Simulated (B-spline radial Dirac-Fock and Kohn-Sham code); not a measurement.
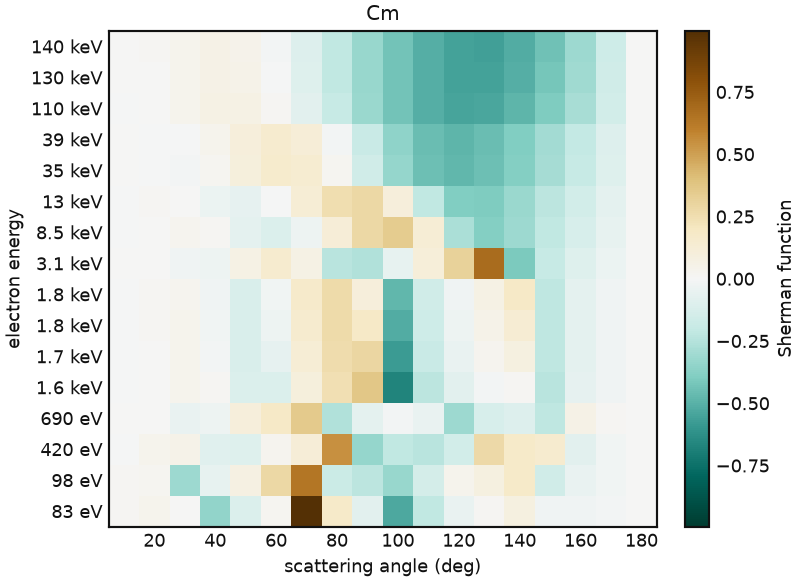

Figure. A map of the Sherman function for elastic electron scattering over angle and energy (one row an energy, not to scale). It refers to neutral curium. The calculation used Dirac partial waves in the static Dirac–Fock field with Furness–McCarthy exchange, no polarisation or absorption (a B-spline radial code).

The largest polarisation on this grid is S = 1.0 at 83.3 eV and 70°. At the highest energy, 138 keV, the extreme is −0.56 near 130°. The model is rough under about 200 eV.
